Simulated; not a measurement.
## Geometry relaxation, with input and output: CBClF4

The run: geometry relaxation of CBClF4. Method and program: RKS SPW92 (LDA)/def2-SVP.

Figures and captions count atoms from 1; the log counts them from 0 in places.

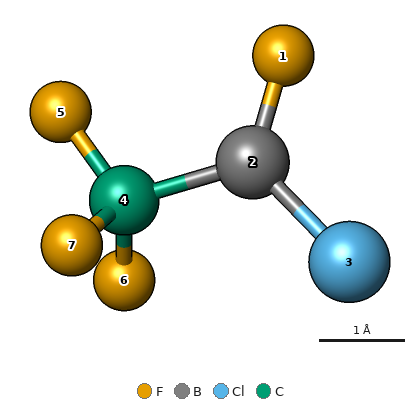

Figure 1. The starting structure (ball-and-stick view, seen at a tilt; atoms are numbered from 1 in the order of the input).

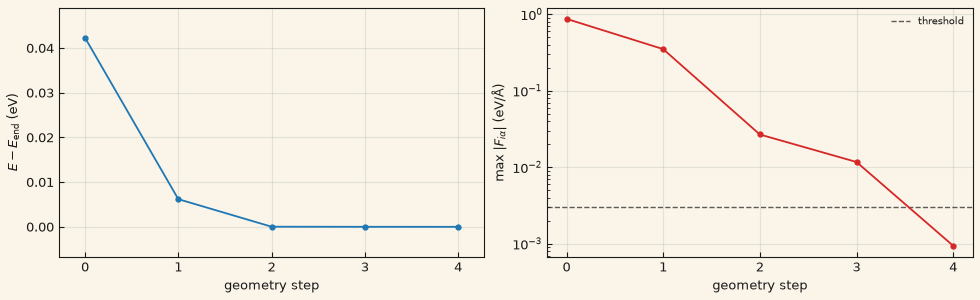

Figure 2. Progress of the relaxation, step by step (the first geometry is step 0 here and step 1 in the log).

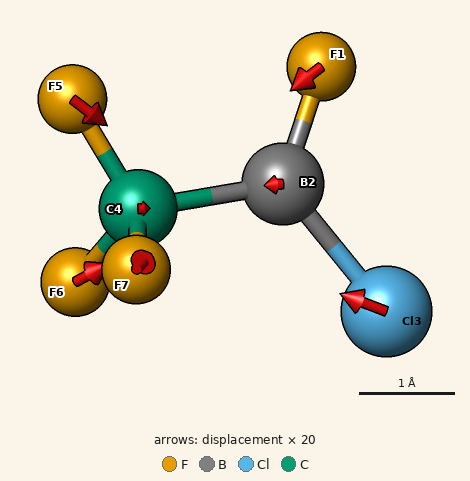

Figure 3. The starting structure with the displacements as red arrows, magnified 20 times (ball-and-stick view, seen at a tilt). The two geometries are laid on each other by the best rigid fit. The largest move after the best rigid fit is that of Cl3, 0.028 Å. By element the largest moves are Cl 0.028 Å, F 0.024 Å, B 0.011 Å, C 0.007 Å. Among the contacts that change: C4–F6 1.358 → 1.339 Å, C4–F5 1.352 → 1.333 Å, B2–Cl3 1.744 → 1.726 Å, B2–C4 1.618 → 1.601 Å. After 4 geometry steps the energy has fallen by 0.042 eV. The largest force component goes from 0.87 to 0.00094 eV/Å. (Atoms are counted from 1 in the order of the input.)

The input and output of the run follow.

### The input
```yaml
crystal:
  periodic: [false, false, false]
  atoms:
    - { symbol: F, position_ang: [-0.640938, -1.546515, -1.062111] }
    - { symbol: B, position_ang: [0.076628, -0.913702, -0.15367] }
    - { symbol: Cl, position_ang: [1.213872, -1.787089, 0.838448] }
    - { symbol: C, position_ang: [-0.108973, 0.682832, 0.034793] }
    - { symbol: F, position_ang: [-1.010996, 1.195723, -0.832234] }
    - { symbol: F, position_ang: [-0.535672, 0.969565, 1.29149] }
    - { symbol: F, position_ang: [1.067079, 1.331086, -0.162517] }
basis:
  gaussian: { orbitals: def2-SVP }
hamiltonian:
  xc: lda
output:
  forces: true
relax:
  f_tol: 0.003
  max_steps: 120
```

Run as:
```bash
dft run input.yaml --threads 1 --pin off --max-ram 2560MiB --backend cpu --events-out ev --progress --plain --runs-dir out
```

### What the program printed
```
The last accepted step is kept in [file] (removed where the run ends without a failure and the disk answers)
Engine: dft, aarch64-unknown-linux-gnu
Functional definition: SPW92
  exchange = slater_x
  correlation = pw_c
1099 factors; their error is unknown
mean field evaluation 1: about -24965.0160 eV, gradient 3.6e1 eV
mean field evaluation 2: about -24961.2236 eV, gradient 6.2e1 eV
mean field evaluation 4: about -24966.9829 eV, gradient 2.7e0 eV
mean field evaluation 8: about -24966.9928 eV, gradient 1.1e-1 eV
mean field evaluation 16: about -24966.9217 eV, gradient 1.6e-4 eV
mean field -24966.92166398 eV, -917.5174479641 hartree, gradient 1.9e-5 eV, S^2 0.000000; 0 other end points of the search recorded, 0 dependent functions left out
the calculation of the forces begins
reference -24966.92168571 eV, -917.5174487625 hartree; 32, 32 occupied and 70, 70 virtual orbitals, 1099 factors
relax step   1: F+E_penalty+E_count = -24966.92166398 eV  Δ(F+E_penalty+E_count) = +0.000e0 eV  max|allowed force component| = 8.725e-1 eV/Å  Δτ_max = 0.0000 Å  (27 SCF iters, accepted)
these checks for a lower state are left out or cut short: starts, cluster_reference, orbital_swaps, neighbouring_geometries, increment
1099 factors; their error is unknown
mean field -24966.95778404 eV, -917.5187753517 hartree, gradient 1.5e-5 eV, S^2 0.000000; 0 other end points of the search recorded, 0 dependent functions left out
the calculation of the forces begins
reference -24966.95780578 eV, -917.5187761507 hartree; 32, 32 occupied and 70, 70 virtual orbitals, 1099 factors
relax step   2: F+E_penalty+E_count = -24966.95778404 eV  Δ(F+E_penalty+E_count) = -3.612e-2 eV  max|allowed force component| = 3.508e-1 eV/Å  Δτ_max = 0.0181 Å  (29 SCF iters, accepted)
these checks for a lower state are left out or cut short: starts, cluster_reference, orbital_swaps, neighbouring_geometries, increment
1099 factors; their error is unknown
mean field evaluation 32: about -24966.9639 eV, gradient 1.5e-5 eV
mean field -24966.96394826 eV, -917.5190018824 hartree, gradient 1.5e-5 eV, S^2 0.000000; 0 other end points of the search recorded, 0 dependent functions left out
the calculation of the forces begins
reference -24966.96397000 eV, -917.5190026816 hartree; 32, 32 occupied and 70, 70 virtual orbitals, 1099 factors
relax step   3: F+E_penalty+E_count = -24966.96394826 eV  Δ(F+E_penalty+E_count) = -6.164e-3 eV  max|allowed force component| = 2.682e-2 eV/Å  Δτ_max = 0.0100 Å  (28 SCF iters, accepted)
these checks for a lower state are left out or cut short: starts, cluster_reference, orbital_swaps, neighbouring_geometries, increment
1099 factors; their error is unknown
mean field -24966.96397031 eV, -917.5190026930 hartree, gradient 8.0e-5 eV, S^2 0.000000; 0 other end points of the search recorded, 0 dependent functions left out
the calculation of the forces begins
reference -24966.96399206 eV, -917.5190034921 hartree; 32, 32 occupied and 70, 70 virtual orbitals, 1099 factors
relax step   4: F+E_penalty+E_count = -24966.96397031 eV  Δ(F+E_penalty+E_count) = -2.206e-5 eV  max|allowed force component| = 1.172e-2 eV/Å  Δτ_max = 0.0010 Å  (20 SCF iters, accepted)
these checks for a lower state are left out or cut short: starts, cluster_reference, orbital_swaps, neighbouring_geometries, increment
1099 factors; their error is unknown
mean field -24966.96397609 eV, -917.5190029052 hartree, gradient 5.4e-5 eV, S^2 0.000000; 0 other end points of the search recorded, 0 dependent functions left out
the calculation of the forces begins
reference -24966.96399783 eV, -917.5190037044 hartree; 32, 32 occupied and 70, 70 virtual orbitals, 1099 factors
relax step   5: F+E_penalty+E_count = -24966.96397609 eV  Δ(F+E_penalty+E_count) = -5.776e-6 eV  max|allowed force component| = 9.410e-4 eV/Å  Δτ_max = 0.0006 Å  (19 SCF iters, accepted)
1099 factors; their error is unknown
mean field -24966.96397609 eV, -917.5190029052 hartree, gradient 5.4e-5 eV, S^2 0.000000; 1 other end points of the search recorded, 0 dependent functions left out
the calculation of the forces begins
reference -24966.96399783 eV, -917.5190037044 hartree; 32, 32 occupied and 70, 70 virtual orbitals, 1099 factors
Total energy: -24966.96399783 eV, -917.5190037044 hartree
Atom 0 at    -0.636001    -1.526919    -1.052716 Å, force     0.000166     0.000941     0.000163 eV/Å
Atom 1 at     0.074936    -0.902957    -0.153124 Å, force    -0.000764    -0.000055    -0.000450 eV/Å
Atom 2 at     1.201078    -1.763648     0.831832 Å, force     0.000516    -0.000691     0.000442 eV/Å
Atom 3 at    -0.107279     0.676169     0.034494 Å, force     0.000114     0.000759     0.000251 eV/Å
Atom 4 at    -0.997723     1.178621    -0.821058 Å, force     0.000163    -0.000932     0.000051 eV/Å
Atom 5 at    -0.526770     0.956649     1.274287 Å, force    -0.000503    -0.000206     0.000181 eV/Å
Atom 6 at     1.052760     1.313984    -0.159516 Å, force     0.000308     0.000184    -0.000638 eV/Å
Dipole moment:     0.069272    -0.206436     0.021695 e Å
```

### Trajectory as extended XYZ (Å, eV, eV/Å), 5 frames, from step=1 to step=5
```
7
Properties=species:S:1:pos:R:3:forces:R:3 step=1 energy=-24966.92166
F    -0.6409   -1.5465   -1.0621    0.3876   0.3637   0.4960
B     0.0766   -0.9137   -0.1537   -0.1186  -0.1409  -0.1568
Cl    1.2139   -1.7871    0.8384   -0.3356   0.2773  -0.2875
C    -0.1090    0.6828    0.0348   -0.0546   0.4996   0.0573
F    -1.0110    1.1957   -0.8322    0.6349  -0.3658   0.6123
F    -0.5357    0.9696    1.2915    0.3069  -0.1898  -0.8725
F     1.0671    1.3311   -0.1625   -0.8205  -0.4439   0.1512
7
Properties=species:S:1:pos:R:3:forces:R:3 step=2 energy=-24966.95778
F    -0.6381   -1.5336   -1.0560    0.1414   0.1340   0.1804
B     0.0748   -0.9054   -0.1538   -0.0099  -0.1111  -0.0336
Cl    1.2065   -1.7709    0.8350   -0.1519   0.1225  -0.1314
C    -0.1081    0.6780    0.0343   -0.0220   0.2318   0.0279
F    -1.0027    1.1851   -0.8255    0.2527  -0.1391   0.2452
F    -0.5302    0.9599    1.2810    0.1227  -0.0679  -0.3508
F     1.0588    1.3188   -0.1608   -0.3330  -0.1701   0.0622
7
Properties=species:S:1:pos:R:3:forces:R:3 step=3 energy=-24966.96395
F    -0.6359   -1.5273   -1.0525   -0.0110  -0.0031  -0.0103
B     0.0741   -0.9024   -0.1533    0.0268  -0.0216   0.0170
Cl    1.2016   -1.7628    0.8318   -0.0113   0.0078  -0.0081
C    -0.1075    0.6760    0.0344   -0.0005   0.0047   0.0004
F    -0.9973    1.1793   -0.8208   -0.0115   0.0037  -0.0117
F    -0.5269    0.9562    1.2740   -0.0035   0.0030   0.0139
F     1.0528    1.3130   -0.1594    0.0110   0.0054  -0.0011
7
Properties=species:S:1:pos:R:3:forces:R:3 step=4 energy=-24966.96397
F    -0.6361   -1.5274   -1.0524   -0.0016   0.0020  -0.0047
B     0.0750   -0.9027   -0.1537    0.0032  -0.0085   0.0117
Cl    1.2010   -1.7634    0.8320   -0.0025   0.0033  -0.0043
C    -0.1073    0.6762    0.0344    0.0003   0.0021  -0.0023
F    -0.9976    1.1791   -0.8210   -0.0010  -0.0007  -0.0007
F    -0.5268    0.9562    1.2743    0.0006  -0.0001  -0.0004
F     1.0528    1.3139   -0.1595    0.0009   0.0020   0.0006
7
Properties=species:S:1:pos:R:3:forces:R:3 step=5 energy=-24966.96398
F    -0.6360   -1.5269   -1.0527    0.0002   0.0009   0.0002
B     0.0749   -0.9030   -0.1531   -0.0008  -0.0001  -0.0004
Cl    1.2011   -1.7636    0.8318    0.0005  -0.0007   0.0004
C    -0.1073    0.6762    0.0345    0.0001   0.0008   0.0003
F    -0.9977    1.1786   -0.8211    0.0002  -0.0009   0.0001
F    -0.5268    0.9566    1.2743   -0.0005  -0.0002   0.0002
F     1.0528    1.3140   -0.1595    0.0003   0.0002  -0.0006
```

### Results in brief

| quantity | value |
| --- | --- |
| outcome | converged |
| total energy | −24966.9640 eV |
| mean-field energy | −24966.9640 eV |
| largest force (length of the vector) at the end | 0.001 eV/Å |
| hardware | 1 thread of Arm Neoverse N1, 98 GiB of memory available, shared host |
| wall time | 19 s |
| peak memory | 0.13 GiB |
